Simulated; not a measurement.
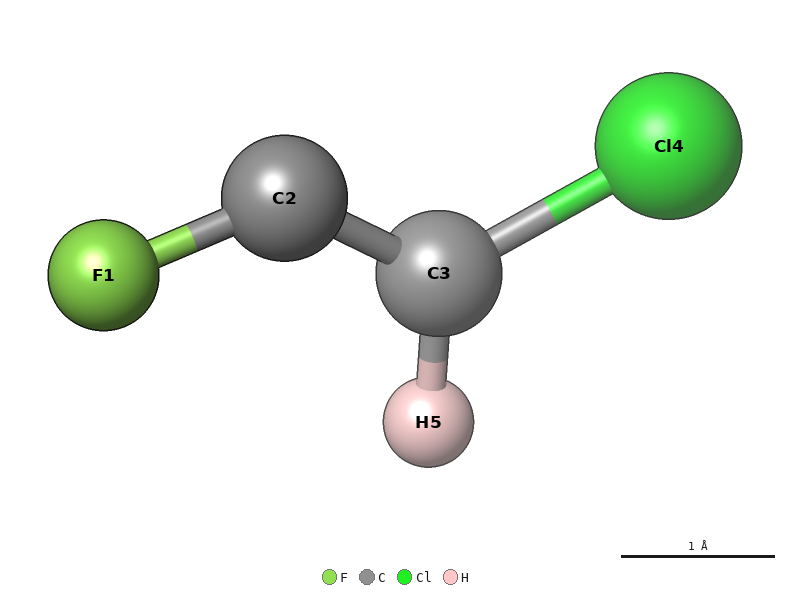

Orthographic view. Depth is shown by fading: the farther an atom, the more it takes the colour of the background. Charge 0, doublet. The computed structure is the end point of a PBE-D4/def2-SVP optimisation. No frequency run is at hand to confirm it as a minimum.

List all interatomic distances (Å) as a matrix.

```
atom    F1    C2    C3   Cl4    H5
  F1  0.00                        
  C2  1.31  0.00                  
  C3  2.39  1.33  0.00            
 Cl4  3.96  2.69  1.73  0.00      
  H5  2.75  2.14  1.11  2.42  0.00
```

The run behind this (5 atoms in its input) needed 11 s on 2 threads of Arm Neoverse V2. The host was shared with other jobs. The program was a development build.
